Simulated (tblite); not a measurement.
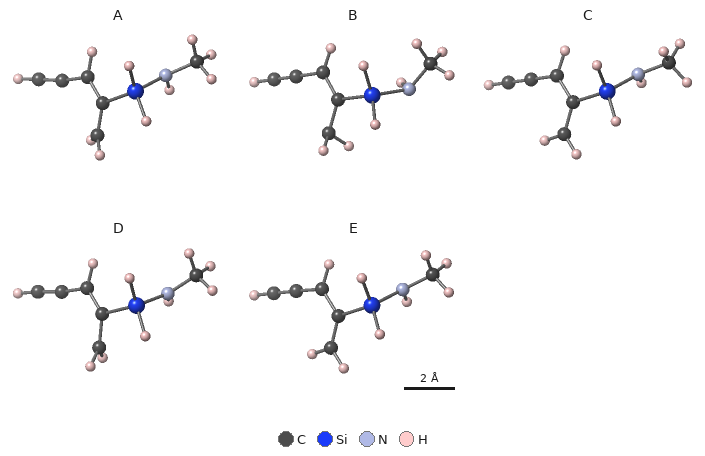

5 geometries from one relaxation of C6H10NSi (multiplicity 2), in shuffled order. A ball-and-stick model, seen at a tilt.

Level of theory: GFN2-xTB geometry optimisation, gas phase in tblite. 

> Put them in the order of the run, from the start to the converged end.

B, D, A, E, C. They are steps 0, 14, 21, 43, 124, at +163.3 kJ/mol, +78.7 kJ/mol, +35.4 kJ/mol, +3.05 kJ/mol relative to the last. The atom that moves furthest after the best rigid fit is an H atom (1.60 Å). By element the largest moves are H 1.60 Å, N 0.65 Å, C 0.25 Å, Si 0.16 Å. Among the contacts that change: C–C 1.465 → 1.360 Å, C–C 1.324 → 1.407 Å, C–C 1.462 → 1.380 Å, N–Si 1.796 → 1.720 Å. Among the angles between lasting bonds that change: H–C–H 103.7° → 117.0°, Si–N–H 106.3° → 118.4°, Si–N–C 113.0° → 122.5°. Over 124 geometry steps the energy falls by 163.3 kJ/mol.

Run time: the GFN2-xTB geometry optimisation behind this (18 atoms in its input) took 1 s of wall time on one thread of Arm Neoverse V1, with a peak memory of 0.18 GiB. The host was shared with other jobs.
